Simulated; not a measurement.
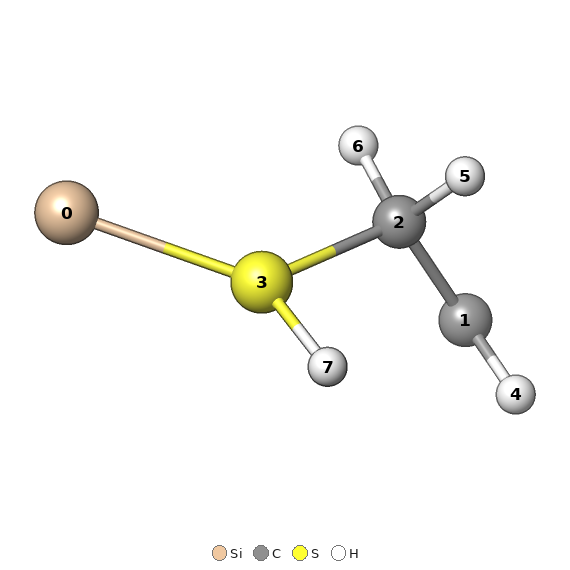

The picture shows the input geometry. Atoms are numbered from 0, in the order of the input.

Input:

```yaml
crystal:
  periodic: [false, false, false]
  atoms:
    - {symbol: Si, position_ang: [-0.308205, -2.478475, 2.842295]}
    - {symbol: C, position_ang: [-0.445687, 0.787017, -0.436949]}
    - {symbol: C, position_ang: [0.502773, 0.023193, 0.417194]}
    - {symbol: S, position_ang: [-0.062507, -1.658784, 0.859030]}
    - {symbol: H, position_ang: [-0.557867, 0.383778, -1.458032]}
    - {symbol: H, position_ang: [1.485081, -0.065062, -0.051965]}
    - {symbol: H, position_ang: [0.652774, 0.507116, 1.384268]}
    - {symbol: H, position_ang: [-0.116754, -2.134318, -0.395074]}
basis:
  gaussian: {orbitals: def2-SVP}
hamiltonian: {xc: pbe, dispersion: d4}
relax: {f_tol: 0.03, max_steps: 250}
```

It was started with:

```sh
dft run in.yaml --threads 2 --pin off --events-out ev --progress --plain --max-ram 4352MiB
```

Result (its end):

```
mean field -20832.38771341 eV, -765.5761277682 hartree, gradient 2.2e-5 eV, S^2 0.000000; 1 other end points of the search recorded, 0 dependent functions left out
the calculation of the forces begins
reference -20832.38774516 eV, -765.5761289351 hartree; 23, 23 occupied and 61, 61 virtual orbitals, 949 factors
Total energy: -20832.56818157 eV, -765.5827598507 hartree
Atom 0 at    -0.660938    -2.174044     2.087530 Å, force     0.015134    -0.001544    -0.015779 eV/Å
Atom 1 at    -0.259459    -0.045659    -0.487548 Å, force    -0.003230    -0.011485     0.017328 eV/Å
Atom 2 at     0.661452     0.399862     0.385321 Å, force    -0.004330    -0.017330     0.009866 eV/Å
Atom 3 at     0.599229    -3.512104     1.379300 Å, force    -0.010640     0.008968     0.007184 eV/Å
Atom 4 at    -1.194064     0.506519    -0.679381 Å, force    -0.002981     0.002326     0.001971 eV/Å
Atom 5 at     1.594065    -0.159178     0.566843 Å, force    -0.000458     0.005038     0.007642 eV/Å
Atom 6 at     0.521979     1.335253     0.951919 Å, force     0.004766     0.007106    -0.013330 eV/Å
Atom 7 at    -0.112656    -0.986184    -1.043216 Å, force     0.001740     0.006921    -0.014882 eV/Å
Dipole moment:    -0.164840     0.381100    -0.012439 e Å
```

Run time: the run behind this (8 atoms in its input) took 43 s of wall time on 2 threads of Arm Neoverse V1. The host was shared with other jobs. The program was a development build.
